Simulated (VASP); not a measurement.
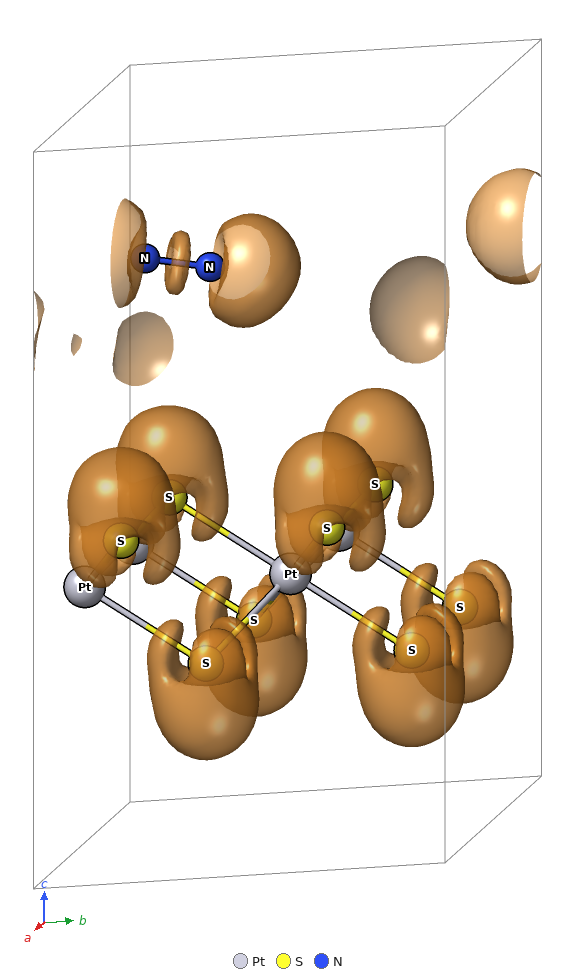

*Pt$_{2}$S$_{4}$N (slab). Isosurface of the ELF at 0.8 (orange), seen slightly off an axis. Only the valence region is drawn (cores and ρ < 0.01 e/Å³ removed). Sticks mark near contacts.*

Not relaxed (largest force 1.9 eV/Å).

All numbers below come from VASP 6.6.1, VASP Kohn-Sham DFT of a periodic cell, PBEsol, VASP PAW PBE potentials, recommended.

> Describe the localisation domains.

At this value the surface marks out one region between bonded N–N atoms (shared pairs), two lobes on N, pointing away from the bonds (lone pairs) and eight regions wrapped around S (the valence shell of each), counted in one cell of 14 atoms. Counts are for one cell; the picture repeats the cell along the surface. Profiles from the grid: N–N (1.10 Å): the ELF peaks at about 0.85 between the atoms (inside overlapping PAW spheres, so only a guide): a multiple bond. Pt–S (2.38 Å): the ELF peaks at about 0.90 in the valence shell of S, 0.8 Å from its nucleus, and is about 0.55 at the midpoint.

Timing: the PBEsol single point behind this (14 atoms in its input) needed 7.8 min of wall time on one MPI rank of AMD EPYC 7R43 (Zen 3). The command was `mpirun -np 1 vasp_std > vasp.out`. The host was shared with other jobs.
